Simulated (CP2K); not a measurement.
**CHNS (isothiocyanic acid): Pade/SZV-MOLOPT-SR-GTH (core potential)**

Aim: the vertical ionisation energy of CHNS (isothiocyanic acid) at Pade/SZV-MOLOPT-SR-GTH (core potential), from 2 runs. 

The calculation is run with CP2K 2026.2.

1 further run of the same task is left out (it didn't finish).

### 1 The structure to begin with

The species is CHNS (4 atoms), meant as a singlet with charge 0. SMILES: `N=C=S`. The coordinates come from a PBE0-D4/def2-TZVP relaxation.

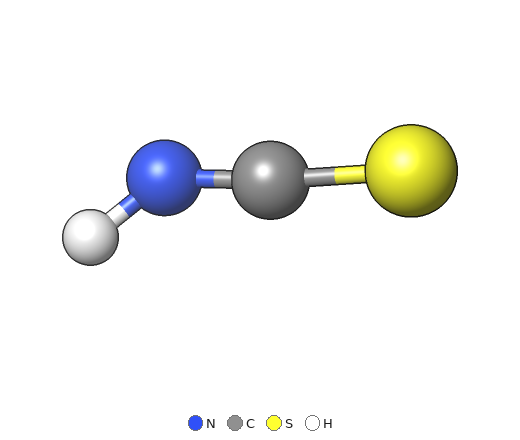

Viewed from a chosen angle; nitrogen blue, carbon grey, sulfur yellow, hydrogen white.

### 2 The energy at Pade/SZV-MOLOPT-SR-GTH (core potential)

molecule.xyz reads:

```xyz
4

N     -0.250070     0.634650    -0.475270
C      0.306250    -0.206190     0.170680
S      1.162880    -1.237190     0.975330
H     -1.219070     0.808720    -0.670740
```

calc.inp reads:

```
&FORCE_EVAL
   METHOD QS
   &DFT
      BASIS_SET_FILE_NAME BASIS_MOLOPT
      POTENTIAL_FILE_NAME GTH_POTENTIALS
      &QS
         METHOD GPW
         EPS_DEFAULT 1.0E-10
      &END QS
      &MGRID
         CUTOFF 400
         REL_CUTOFF 50
         NGRIDS 4
      &END MGRID
      &POISSON
         PERIODIC NONE
         POISSON_SOLVER MULTIPOLE
      &END POISSON
      &SCF
         SCF_GUESS ATOMIC
         EPS_SCF 1.0E-06
         MAX_SCF 50
         &OT
            MINIMIZER DIIS
            PRECONDITIONER FULL_ALL
         &END OT
         &OUTER_SCF
            EPS_SCF 1.0E-06
            MAX_SCF 10
         &END OUTER_SCF
      &END SCF
      &XC
         &XC_FUNCTIONAL PADE
         &END XC_FUNCTIONAL
      &END XC
      &PRINT
         &MOMENTS
            PERIODIC F
            REFERENCE COM
            MAX_MOMENT 1
         &END MOMENTS
         &MO_CUBES
            NLUMO 5
            NHOMO -1
            WRITE_CUBE F
         &END MO_CUBES
         &HIRSHFELD OFF
         &END HIRSHFELD
      &END PRINT
   &END DFT
   &SUBSYS
      &CELL
         ABC 9.4 9 8.6
         PERIODIC NONE
      &END CELL
      &TOPOLOGY
         COORD_FILE_NAME molecule.xyz
         COORD_FILE_FORMAT XYZ
         &CENTER_COORDINATES
         &END CENTER_COORDINATES
      &END TOPOLOGY
      &KIND N
         BASIS_SET SZV-MOLOPT-SR-GTH-q5
         POTENTIAL GTH-PADE-q5
      &END KIND
      &KIND C
         BASIS_SET SZV-MOLOPT-SR-GTH-q4
         POTENTIAL GTH-PADE-q4
      &END KIND
      &KIND S
         BASIS_SET SZV-MOLOPT-SR-GTH-q6
         POTENTIAL GTH-PADE-q6
      &END KIND
      &KIND H
         BASIS_SET SZV-MOLOPT-SR-GTH-q1
         POTENTIAL GTH-PADE-q1
      &END KIND
   &END SUBSYS
&END FORCE_EVAL
&GLOBAL
   PROJECT_NAME calc
   RUN_TYPE ENERGY
   PRINT_LEVEL MEDIUM
&END GLOBAL
```

Run with:

```bash
$ OMP_NUM_THREADS=1 cp2k.psmp -i calc.inp -o calc.out
```

The program printed:

```text
CP2K| version string:                                       CP2K version 2026.2
[...]
 GLOBAL| Method name                                                        CP2K
[...]
 GLOBAL| Run type                                                         ENERGY
[...]
 DFT| Spin restricted Kohn-Sham (RKS) calculation                            RKS
 DFT| Multiplicity                                                             1
[...]
 DFT| Charge                                                                   0
[...]
 FUNCTIONAL| PADE:
 QS| Method:                                                                 GPW
[...]
 QS| Density cutoff [a.u.]:                                                200.0
[...]
 QS| Relative density cutoff [a.u.]:                                        25.0
[...]
                             - Atoms:                                          4
[...]
                             - Spherical basis functions:                     13
[...]
 Number of electrons:                                                         16
[...]
     1 OT DIIS     0.15E+00    0.3     0.48533796       -24.7474436165 -2.47E+01
[...]
    30 OT DIIS     0.15E+00    0.3     0.00000071       -26.1616414601 -4.44E-12
  *** SCF run converged in    30 steps ***
[...]
  Overlap energy of the core charge distribution:               0.00000592111821
  Self energy of the core charge distribution:                -62.91656519152964
  Core Hamiltonian energy:                                     18.31000229266460
  Hartree energy:                                              25.30384894035244
  Exchange-correlation energy:                                 -6.85893342266219
  Total energy:                                               -26.16164146005658
[...]
                     Mulliken Population Analysis
 #  Atom  Element  Kind  Atomic population                           Net charge
       1     N        1          5.441879                             -0.441879
       2     C        2          4.077099                             -0.077099
       3     S        3          5.772047                              0.227953
       4     H        4          0.708976                              0.291024
 # Total charge                             16.000000                  0.000000
[...]
  Dipole moment [Debye]
    X= -0.9658312E+00 Y= -0.7104782E+00 Z=  0.4420448E+00  Total=      1.2778939
[...]
 HOMO - LUMO gap [eV] :    4.854513
 ENERGY| Total FORCE_EVAL ( QS ) energy [hartree]            -26.161641460056579
[...]
```

Run time: 9.9 s. Hardware: 1 thread of Arm Neoverse V1, shared host; peak memory 0.62 GiB.

### 3 The doublet cation at the same level

molecule.xyz is that of step 2.

mol.inp reads:

```
&GLOBAL
  PROJECT_NAME mol
  RUN_TYPE ENERGY
  PRINT_LEVEL MEDIUM
&END
&FORCE_EVAL
  METHOD Quickstep
  &DFT
    BASIS_SET_FILE_NAME BASIS_MOLOPT
    POTENTIAL_FILE_NAME GTH_POTENTIALS
    CHARGE 1
    MULTIPLICITY 2
    UKS T
    &QS
      METHOD GPW
      EPS_DEFAULT 1.0E-10
    &END
    &MGRID
      CUTOFF 400
      REL_CUTOFF 50
      NGRIDS 4
    &END
    &POISSON
      PERIODIC NONE
      POISSON_SOLVER MULTIPOLE
    &END
    &SCF
      SCF_GUESS ATOMIC
      EPS_SCF 1.0E-06
      MAX_SCF 30
      &OT ON
        MINIMIZER DIIS
        PRECONDITIONER FULL_ALL
      &END
      &OUTER_SCF
        EPS_SCF 1.0E-06
        MAX_SCF 5
      &END
    &END
    &XC
      &XC_FUNCTIONAL PADE
      &END
    &END
    &PRINT
      &MOMENTS
        PERIODIC F
        REFERENCE COM
        MAX_MOMENT 1
      &END
      &MO_CUBES
        NLUMO 5
        NHOMO -1
        WRITE_CUBE F
      &END
      &HIRSHFELD OFF
      &END
    &END
  &END
  &SUBSYS
    &CELL
      ABC [angstrom] 9.4 9 8.6
      PERIODIC NONE
    &END
    &TOPOLOGY
      COORD_FILE_NAME molecule.xyz
      COORD_FILE_FORMAT XYZ
      &CENTER_COORDINATES
      &END
    &END
    &KIND N
      BASIS_SET SZV-MOLOPT-SR-GTH-q5
      POTENTIAL GTH-PADE-q5
    &END
    &KIND C
      BASIS_SET SZV-MOLOPT-SR-GTH-q4
      POTENTIAL GTH-PADE-q4
    &END
    &KIND S
      BASIS_SET SZV-MOLOPT-SR-GTH-q6
      POTENTIAL GTH-PADE-q6
    &END
    &KIND H
      BASIS_SET SZV-MOLOPT-SR-GTH-q1
      POTENTIAL GTH-PADE-q1
    &END
  &END
&END
```

Run with:

```bash
$ OMP_NUM_THREADS=1 cp2k.psmp mol.inp > mol.out
```

The program printed:

```text
CP2K| version string:                                       CP2K version 2026.2
[...]
 GLOBAL| Method name                                                        CP2K
[...]
 GLOBAL| Run type                                                         ENERGY
[...]
 DFT| Spin unrestricted (spin-polarized) Kohn-Sham calculation               UKS
 DFT| Multiplicity                                                             2
[...]
 DFT| Charge                                                                   1
[...]
 FUNCTIONAL| PADE:
 QS| Method:                                                                 GPW
[...]
 QS| Density cutoff [a.u.]:                                                200.0
[...]
 QS| Relative density cutoff [a.u.]:                                        25.0
[...]
                             - Atoms:                                          4
[...]
                             - Spherical basis functions:                     13
[...]
 Number of electrons:                                                          8
[...]
     1 OT DIIS     0.15E+00    0.5     0.28834918       -24.4079014668 -2.44E+01
[...]
    29 OT DIIS     0.15E+00    0.7     0.00000067       -25.8472796620 -6.65E-11
  *** SCF run converged in    29 steps ***
[...]
  Overlap energy of the core charge distribution:               0.00000592111821
  Self energy of the core charge distribution:                -62.91656519152964
  Core Hamiltonian energy:                                     17.04455426640243
  Hartree energy:                                              26.38308737663741
  Exchange-correlation energy:                                 -6.35836203460421
  Total energy:                                               -25.84727966197581
[...]
                     Mulliken Population Analysis
 #  Atom  Element  Kind  Atomic population (alpha,beta) Net charge  Spin moment
       1     N        1         2.803328     2.430893    -0.234221     0.372434
       2     C        2         1.900998     2.035805     0.063197    -0.134807
       3     S        3         3.007725     2.230427     0.761848     0.777298
       4     H        4         0.287949     0.302874     0.409176    -0.014925
 # Total charge and spin        8.000000     7.000000     1.000000     1.000000
[...]
  Dipole moment [Debye]
    X= -0.1440145E+01 Y= -0.3840467E+00 Z=  0.1729178E+00  Total=      1.5004697
[...]
 HOMO - LUMO gap [eV] :    0.265506
 ENERGY| Total FORCE_EVAL ( QS ) energy [hartree]            -25.847279661975808
[...]
```

It took 40 s on 1 thread of Arm Neoverse V1, shared host; peak memory 0.67 GiB.

### 4 What came out

At Pade/SZV-MOLOPT-SR-GTH (core potential):

```
                                          quantity         value
                        singlet CHNS: total energy  -26.16164 Eh
                       singlet CHNS: dipole moment        1.28 D
                         singlet CHNS: HOMO energy      -3.92 eV
                         singlet CHNS: LUMO energy       0.93 eV
                       singlet CHNS: HOMO–LUMO gap       4.85 eV
                      doublet cation: total energy  -25.84728 Eh
doublet cation: HOMO energy (highest over α and β)     -13.39 eV
 doublet cation: LUMO energy (lowest over α and β)     -13.12 eV
                              doublet cation: ⟨S²⟩         0.757
vertical ionisation energy (to the doublet cation)      8.554 eV
```

The vertical ionisation energy comes to 8.55 eV (825 kJ/mol). The negative HOMO energy of the first species, 3.92 eV, lies 4.63 eV below that difference. In a minimal basis such a difference can be off by several eV, whatever the method.
